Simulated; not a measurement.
# Metal on semiconductor: SiC/Hf, part 2 of 5

Is SiC/Hf a contact for electrons or for holes? The semiconductor is SiC zinc blende(111), undoped, with its far face capped by hydrogen, and the metal is Hf hcp(0001), in direct contact. After relaxation the nearest pair at the metal is Hf–Si at 2.87 Å, along the normal. The common net has a side of 3.097 Å, which strains the semiconductor by +0.0 % and the metal by -3.2 %, against typed lattice constants near PBE's. The first steps treat the bulk crystals alone.

PBE DFT, plane waves, PAW files (the session's first sound run).

So far. Step 2 (Layer spacing of the electrode, 6 atoms, electrode SiC …): Little changed from the start: no atom moved by 0.005 Å and no cell edge by 0.1 %.

## (4) Relaxing the interfaces

System of this step: SiC/Hf. The cell holds 18 atoms: 6 C, 6 Si, 5 Hf and 1 H. Its edges and angles: a = 3.097 Å, b = 3.097 Å, c = 42.537 Å, α = 90.0°, β = 90.0°, γ = 120.0°. Vacuum lies along c.

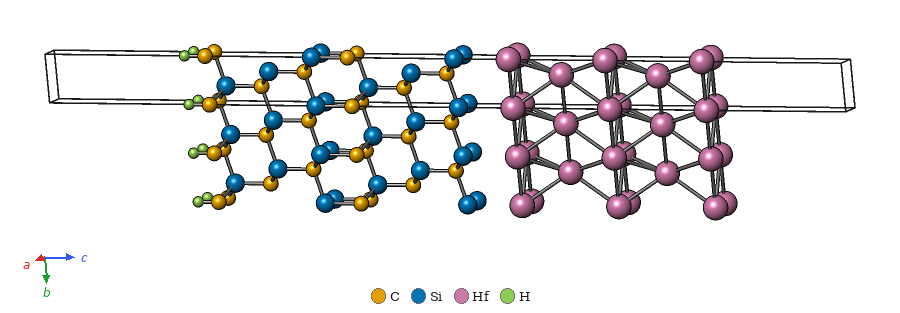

The cell of this step (carbon orange, silicon blue, hafnium pink, hydrogen green). Bonds to atoms that aren't drawn are left out. 1×3×1 cells are drawn. Some periodic images of atoms are drawn too.

The bonds at the contact set its dipole, and with it the barrier heights, so the interface is relaxed first in a short slab. The dipole correction removes the field between the unlike outer faces.

input.yaml

```yaml
crystal:
  lattice:
    - [3.097, 0.0, 0.0]
    - [-1.5485, 2.6820806755, 0.0]
    - [0.0, 0.0, 42.5374678747]
  atoms:
    - { symbol: C, position: [0.0, 0.0, 0.1880694926] }
    - { symbol: Si, position: [0.33333333, 0.66666667, 0.202932079] }
    - { symbol: C, position: [0.33333333, 0.66666667, 0.2475198382] }
    - { symbol: Si, position: [0.66666667, 0.33333333, 0.2623824246] }
    - { symbol: C, position: [0.66666667, 0.33333333, 0.3069701838] }
    - { symbol: Si, position: [0.0, 0.0, 0.3218327702] }
    - { symbol: C, position: [0.0, 0.0, 0.3669694485] }
    - { symbol: Si, position: [0.33333333, 0.66666667, 0.3818320349] }
    - { symbol: C, position: [0.33333333, 0.66666667, 0.4264197941] }
    - { symbol: Si, position: [0.66666667, 0.33333333, 0.4412823805] }
    - { symbol: C, position: [0.66666667, 0.33333333, 0.4858701397] }
    - { symbol: Si, position: [0.0, 0.0, 0.5007327261] }
    - { symbol: Hf, position: [0.0, 0.0, 0.569143004] }
    - { symbol: Hf, position: [0.66666667, 0.33333333, 0.6298398799] }
    - { symbol: Hf, position: [0.0, 0.0, 0.6905367557] }
    - { symbol: Hf, position: [0.66666667, 0.33333333, 0.7512336315] }
    - { symbol: Hf, position: [0.0, 0.0, 0.8119305074] }
    - { symbol: H, position: [0.0, 0.0, 0.1622099374] }
kpoints:
  mp_grid: { grid: [8, 8, 1] }
scf:
  occupations: { method: fermi_dirac, width: 0.1 }
  max_iter: 150
hamiltonian:
  xc: pbe
efield:
  axis: 3
  dipole_correction: true
relax:
  f_tol: 0.04
  max_steps: 60
output:
  forces: true
```

Command:

```
$ dft run input.yaml --threads 4 --pin off --max-ram 12288MiB --backend cpu --events-out ev --progress --plain --runs-dir out
```

Numbers of over 12 decimals in the logs are rounded to 6 here.

The program printed:

```text
[...]
Crystal: 18 atoms, lattice volume = 353.333 Å³
Basis set: ecut = 420 eV, 6887 PW (Γ), exchange–correlation on 48×48×576 points (8 copies of the dense FFT grid, shifted against one another)
Bands: 108, of which v1, the nominal top of the filled ones, is band 90 counted from 1 (89 counted from 0)
Symmetry: 6 space group operations
[...]
k-points: 10 of 64 (time reversal used)
[...]
SCF iter   1: F=—  HF=-83943.899501 eV  |F-HF|=—  |Δ(HF+E_count)|=         —  Δρ=9.91e-3  dr2=2.02e1  ethr=1.77e-3  p=-0.083 e·Å  D=-4.23e-2 V/Å  ΔV_dip=1.80 eV  dr2_dipole=3.10e0  V_vac-E_F(+/−)=4.50/2.70 eV  ⟨swp⟩=8.0  Hψ=4994  notcnv=0  defer=12
efield: sawtooth ramp at fractional position 0.9371 (placed from the atoms, in the widest stretch of the axis that holds none; the zero of the levels goes with the place), width 0.1000; the density the first Hamiltonian is built on has a dipole p = -0.083 e·Å; the dipole correction subtracts the counter field D = -4.23e-2 V/Å, which shifts the + side's vacuum level by +1.80 eV against the − side's; the planar-averaged density in the ramp window peaks in size at 2.1e-4 e/Å³
[...]
SCF iter   2: F=—  HF=-83947.110449 eV  |F-HF|=—  |Δ(HF+E_count)|=    3.21e0  Δρ=4.16e-2  dr2=3.95e2  ethr=1.77e-3  p=0.181 e·Å  D=9.29e-2 V/Å  ΔV_dip=-3.95 eV  dr2_dipole=5.25e2  V_vac-E_F(+/−)=4.13/8.08 eV  ⟨swp⟩=3.4  Hψ=1645  notcnv=0  defer=26  recentre
[...]
SCF iter  12: F=-83943.604896 eV  HF=-83943.604899 eV  |F-HF|=3.81e-6  |Δ(HF+E_count)|=   1.94e-5  Δρ=4.07e-5  dr2=9.63e-6  ethr=2.23e-8  p=-0.047 e·Å  D=-2.40e-2 V/Å  ΔV_dip=1.02 eV  dr2_dipole=8.65e-9  V_vac-E_F(+/−)=4.42/3.40 eV  ⟨swp⟩=3.3  Hψ=4156  notcnv=0
WARN: efield: at this solve's end the planar-averaged density reaches 9.42e-5 e/Å³ inside the ramp window [0.9136, 0.0606] (bound 1e-5 e/Å³); the window's nearer edge stands 4.32 Å from this solve's nearest atom along the axis. Its work functions, free energy, forces, stress, dipole, levels and responses can be off, and this figure does not tell by how much. A short vacuum, a low `basis.ecutwfc` or `basis.ecutrho_ratio` and negative occupations (`scf.occupations.method`) can put density there. See the manual's quickstart, § The vacuum guard
SCF 1 converged in 12 iterations: F = -83943.604896 eV  dr2 = 9.63e-6
[...]
relax step   1: F+E_penalty+E_count = -83943.60489555 eV  Δ(F+E_penalty+E_count) = +0.000e0 eV  max|allowed force component| = 7.635e-1 eV/Å  Δτ_max = 0.0000 Å  (12 SCF iters, dr2 threshold 4.00e-5 eV, accepted)
[...]
SCF iter   1: F=—  HF=-83943.758056 eV  |F-HF|=—  |Δ(HF+E_count)|=         —  Δρ=7.64e-3  dr2=2.49e0  ethr=1.39e-3  p=-0.047 e·Å  D=-2.40e-2 V/Å  ΔV_dip=1.02 eV  dr2_dipole=8.83e-2  V_vac-E_F(+/−)=4.44/3.42 eV  ⟨swp⟩=1.0  Hψ=3401  notcnv=0  defer=21
efield: sawtooth ramp at fractional position 0.9371 (handed on by an earlier solve), width 0.1000; the density the first Hamiltonian is built on has a dipole p = -0.047 e·Å; the dipole correction subtracts the counter field D = -2.40e-2 V/Å, which shifts the + side's vacuum level by +1.02 eV against the − side's; the planar-averaged density in the ramp window peaks in size at 6.3e-5 e/Å³
[...]
SCF iter   2: F=—  HF=-83943.737584 eV  |F-HF|=—  |Δ(HF+E_count)|=   2.05e-2  Δρ=5.80e-3  dr2=7.68e-1  ethr=1.39e-3  p=-0.118 e·Å  D=-6.05e-2 V/Å  ΔV_dip=2.57 eV  dr2_dipole=7.87e-2  V_vac-E_F(+/−)=4.26/1.69 eV  ⟨swp⟩=4.1  Hψ=3172  notcnv=0  defer=34
[...]
SCF iter   8: F=-83943.618838 eV  HF=-83943.618833 eV  |F-HF|=4.98e-6  |Δ(HF+E_count)|=   1.04e-5  Δρ=7.25e-5  dr2=2.62e-5  ethr=2.04e-8  p=-0.049 e·Å  D=-2.51e-2 V/Å  ΔV_dip=1.07 eV  dr2_dipole=1.18e-6  V_vac-E_F(+/−)=4.38/3.31 eV  ⟨swp⟩=3.9  Hψ=4677  notcnv=0
[...]
SCF 2 converged in 8 iterations: F = -83943.618838 eV  dr2 = 2.62e-5
relax step   2: F+E_penalty+E_count = -83943.61883837 eV  Δ(F+E_penalty+E_count) = -1.394e-2 eV  max|allowed force component| = 8.559e-1 eV/Å  Δτ_max = 0.1365 Å  (8 SCF iters, dr2 threshold 3.64e-5 eV, accepted)
[...]
SCF iter   7: F=-83943.670469 eV  HF=-83943.670486 eV  |F-HF|=1.76e-5  |Δ(HF+E_count)|=   3.17e-5  Δρ=5.09e-5  dr2=2.87e-5  ethr=2.56e-8  p=-0.051 e·Å  D=-2.63e-2 V/Å  ΔV_dip=1.12 eV  dr2_dipole=3.76e-6  V_vac-E_F(+/−)=4.43/3.31 eV  ⟨swp⟩=4.0  Hψ=4520  notcnv=0
[...]
SCF 3 converged in 7 iterations: F = -83943.670469 eV  dr2 = 2.87e-5
relax step   3: F+E_penalty+E_count = -83943.67046874 eV  Δ(F+E_penalty+E_count) = -5.163e-2 eV  max|allowed force component| = 1.279e-1 eV/Å  Δτ_max = 0.0740 Å  (7 SCF iters, dr2 threshold 4.58e-5 eV, accepted)
[...]
relax step   4: F+E_penalty+E_count = -83943.67132605 eV  Δ(F+E_penalty+E_count) = -8.573e-4 eV  max|allowed force component| = 5.663e-2 eV/Å  Δτ_max = 0.0108 Å  (9 SCF iters, accepted)
SCF iter   1: F=—  HF=-83943.672247 eV  |F-HF|=—  |Δ(HF+E_count)|=         —  Δρ=5.50e-4  dr2=9.51e-3  ethr=3.20e-5  p=-0.047 e·Å  D=-2.43e-2 V/Å  ΔV_dip=1.03 eV  dr2_dipole=2.41e-4  V_vac-E_F(+/−)=4.42/3.39 eV  ⟨swp⟩=2.0  Hψ=1559  notcnv=0  defer=31
[...]
SCF iter   8: F=-83943.671764 eV  HF=-83943.671764 eV  |F-HF|=5.96e-8  |Δ(HF+E_count)|=   1.06e-8  Δρ=4.06e-6  dr2=7.76e-8  ethr=5.59e-11  p=-0.049 e·Å  D=-2.49e-2 V/Å  ΔV_dip=1.06 eV  dr2_dipole=1.04e-8  V_vac-E_F(+/−)=4.42/3.37 eV  ⟨swp⟩=4.0  Hψ=4603  notcnv=0
[...]
SCF 5 converged in 8 iterations: F = -83943.671764 eV  dr2 = 7.76e-8
relax step   5: F+E_penalty+E_count = -83943.67176409 eV  Δ(F+E_penalty+E_count) = -4.380e-4 eV  max|allowed force component| = 7.970e-3 eV/Å  Δτ_max = 0.0072 Å  (8 SCF iters, accepted)
SCF converged after 8 iterations
Free energy (F): -83943.671764 eV
[...]
Internal energy: -83943.471546 eV  (E = F + TS)
E sigma→0 (E₀):  -83943.571655 eV
Entropy (-TS):   -0.200218 eV (-11.123 meV/atom)
Fermi energy:    8.635198 eV
Dipole field:    D = -0.024803 V/Å  (p = -0.048431 e·Å, saw-weighted, corrected)
Work function:   Φ+ = 4.4204 eV (in doubt: plateau slope 1.2e-2 eV/Å)   Φ− = 3.3673 eV
Levels:          The Fermi level and band energies are counted from a zero that moves with the ramp; work functions are not
Vacuum region:   at the solve's end the planar-averaged density reaches 7.85e-5 e/Å³ inside the ramp window [0.9136, 0.0606] (bound 1e-5 e/Å³)
[...]
--- Forces (eV/Å), atoms counted from 1 ---
  atom   1  C      0.00000000    -0.00000000     0.00026137
  atom   2  Si    -0.00000000     0.00000000     0.00018172
  atom   3  C      0.00000000    -0.00000000    -0.00151705
  atom   4  Si     0.00000000     0.00000000     0.00125974
  atom   5  C      0.00000000    -0.00000000    -0.00291573
  atom   6  Si     0.00000000     0.00000000     0.00326132
  atom   7  C      0.00000000    -0.00000000    -0.00414880
  atom   8  Si     0.00000000     0.00000000     0.00436306
  atom   9  C     -0.00000000    -0.00000000     0.00082328
  atom  10  Si     0.00000000     0.00000000    -0.00062537
  atom  11  C      0.00000000    -0.00000000     0.00116008
  atom  12  Si     0.00000000     0.00000000    -0.00193162
  atom  13  Hf     0.00000000     0.00000000     0.00268251
  atom  14  Hf     0.00000000    -0.00000000     0.00069001
  atom  15  Hf     0.00000000     0.00000000    -0.00796738
  atom  16  Hf     0.00000000    -0.00000000     0.00292433
  atom  17  Hf     0.00000000     0.00000000     0.00118203
  atom  18  H      0.00000000     0.00000000     0.00036942
  max |Σ_I F_I| component: 5.29e-5 eV/Å
--- Relaxed structure (5 steps of the walk, 5 accepted, 0 SCFs on fresh bases) ---
  F+E_penalty+E_count = -83943.67176409 eV   max|allowed force component| = 7.970e-3 eV/Å
  atoms:
    - { symbol: C, position: [-2.1813574575367343e-17, 1.713379598211274e-17, 0.189238] }
    - { symbol: Si, position: [0.333333, 0.666667, 0.203255] }
    - { symbol: C, position: [0.333333, 0.666667, 0.247815] }
    - { symbol: Si, position: [0.666667, 0.333333, 0.262704] }
    - { symbol: C, position: [0.666667, 0.333333, 0.307281] }
    - { symbol: Si, position: [-2.3582971209090512e-17, 1.662825408676326e-17, 0.322140] }
    - { symbol: C, position: [-2.4713353210690736e-17, 1.6305287800591764e-17, 0.366727] }
    - { symbol: Si, position: [0.333333, 0.666667, 0.381585] }
    - { symbol: C, position: [0.333333, 0.666667, 0.426177] }
    - { symbol: Si, position: [0.666667, 0.333333, 0.441049] }
    - { symbol: C, position: [0.666667, 0.333333, 0.485674] }
    - { symbol: Si, position: [-2.354825001268197e-17, 1.663817442859427e-17, 0.501057] }
    - { symbol: Hf, position: [-2.5689539501856242e-17, 1.6026377431687355e-17, 0.568425] }
    - { symbol: Hf, position: [0.666667, 0.333333, 0.629268] }
    - { symbol: Hf, position: [-2.586034979121279e-17, 1.597757449187119e-17, 0.689736] }
    - { symbol: Hf, position: [0.666667, 0.333333, 0.752482] }
    - { symbol: Hf, position: [-2.847752187705419e-17, 1.5229811038773646e-17, 0.809855] }
    - { symbol: H, position: [-2.210464405493843e-17, 1.7050633273663855e-17, 0.163237] }
```

Elapsed: 46 s, on 4 threads of Arm Neoverse V2, shared host; peak memory 1.1 GiB.

The steps of the relaxation:

```tsv
step	energy less that of the first step (eV)	largest force component (eV/Å)
1	0.0000	0.7635
2	-0.0139	0.8559
3	-0.0656	0.1279
4	-0.0664	0.0566
5	-0.0669	0.0080
```

The run keeps the 6 symmetry operations that it works with, so distortions that break them were not tested.

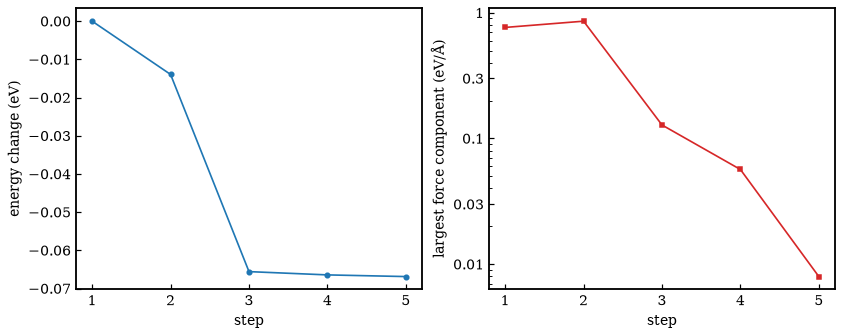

Energy and largest force along the relaxation.

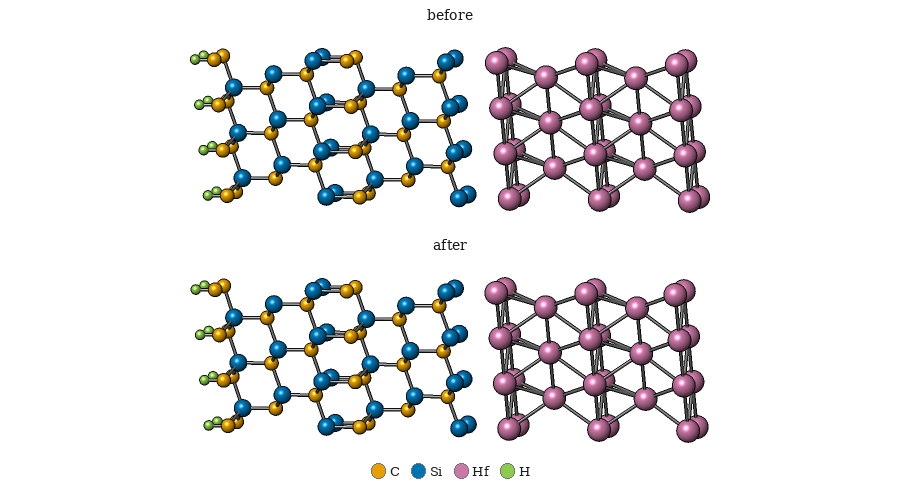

Before and after, at one scale. Bonds to atoms that aren't drawn are left out.

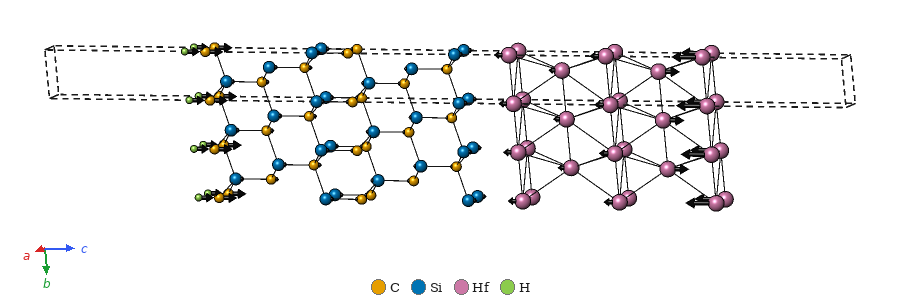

Displacements in the relaxation, exaggerated; the longest in the cell stands for 0.09 Å. Bonds to atoms that aren't drawn are left out. 1×3×1 cells are drawn. Some periodic images of atoms are drawn too.

The atoms that moved most (Å):

```tsv
atom	dx	dy	dz	length
Hf17	0.000	0.000	-0.088	0.088
Hf16	0.000	0.000	0.053	0.053
C1	0.000	0.000	0.050	0.050
H18	0.000	0.000	0.044	0.044
Hf15	0.000	0.000	-0.034	0.034
Hf13	0.000	0.000	-0.031	0.031
Hf14	0.000	0.000	-0.024	0.024
Si12	0.000	0.000	0.014	0.014
```

Numbers from this step:

```
free energy  : -83943.6718 eV
Fermi energy : 8.635 eV
```

The largest force component on a free atom ends at 0.0080 eV/Å. At one or more of this run's solves the program warned of density in the dipole ramp over its bound, where dipole, forces and levels can be off.

(Continued in part 3 of 5.)

[Logs are printed without paths, hosts, clocks, repeated set-up lines and the standing remarks that a program may print on its own settings, such as how far it seeks lower states.]

[Hosts, paths, dates, database ids (printed as entryN), source tags and the programs' standing remarks are cut or masked in the printed files.]
